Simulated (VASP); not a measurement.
# The band structure of 2H-WS₂ monolayer

2H-WS₂ monolayer; a = 3.165 Å in the plane. These bands were calculated in VASP with the r²SCAN functional and spin–orbit coupling (a plane-wave cutoff of 350 eV and 12 × 12 × 1 k-points). Dots are the computed points. Zero is the top of the valence band.

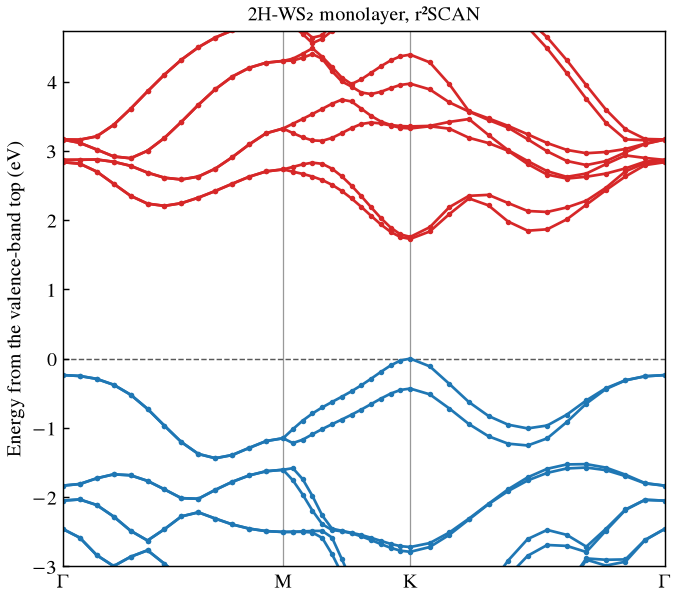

## Questions

1. Where on the path is the highest filled state?
2. Where is the bottom of the conduction band?
3. Is the gap on this path direct, and how large is it?

## Answers

1. At K.
2. At K.
3. Direct, 1.73 eV.

Run time: 11 min on 4 MPI ranks of Intel Xeon Platinum 8488C (Sapphire Rapids), shared host (VASP, SCF and bands, r2SCAN+rVV10, spin-orbit, WS2, 3 atoms, k-mesh 12×12×1, cutoff 350 eV).
